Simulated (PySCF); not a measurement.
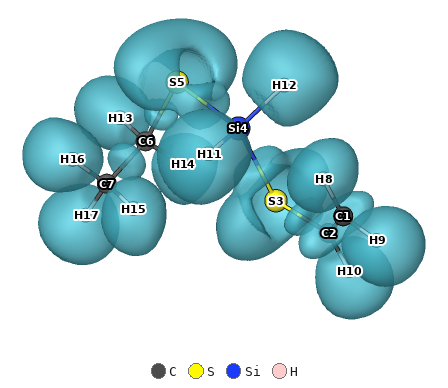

*C₄H₁₀S₂Si. Isosurface of the ELF at 0.8 (cyan), seen at a tilt. Core shells and regions of very low density are left out.*

Geometry: GFN2-xTB.

These are results of PySCF 2.14.0, PBE0/pcSseg-1, SCF density, gas phase, non-relativistic, not measurements.

Input

```
{"job": {"kind": "nmr", "xc": "PBE0", "basis": "pcSseg-1"}, "charge": 0, "multiplicity": 1}
C     -3.359112     0.465771     0.541955
C     -2.610385     1.288818    -0.168906
S     -0.987799     1.029104    -0.772322
Si    -0.446264    -0.931030    -0.057056
S      1.479722    -1.413589    -0.832669
C      2.335011     0.207299    -0.882820
C      2.625566     0.750496     0.500666
H     -3.032550    -0.513212     0.845055
H     -4.348286     0.760890     0.846469
H     -2.958926     2.266724    -0.463653
H     -0.431490    -0.884380     1.400918
H     -1.340658    -1.933701    -0.604462
H      3.255832     0.009742    -1.430045
H      1.713431     0.889732    -1.460733
H      1.699920     0.987791     1.022085
H      3.180959     0.021283     1.086299
H      3.218033     1.659755     0.419311
```

Command:

```sh
OMP_NUM_THREADS=1 python probes_run.py task.json out
```

### What do the ELF domains correspond to?

The ELF exceeds this value in two regions between bonded C–C atoms (shared pairs), two regions between bonded C–S atoms (shared pairs), ten regions around hydrogen nuclei and two regions on S in which the atom's valence shell and bonds are merged.

Values along some short contacts:
C–C (1.32 Å): the ELF peaks at about 0.90 between the atoms; a short, multiple covalent bond. C–S (1.75 Å): the ELF peaks at about 0.90 between the atoms (localised, covalent bonding).

Cost: the PBE0/pcSseg-1 NMR shielding run behind this (17 atoms in its input) needed 72 s of wall time on one thread of Arm Neoverse N1, with a peak memory of 0.84 GiB. The host was shared with other jobs, which can slow a run.
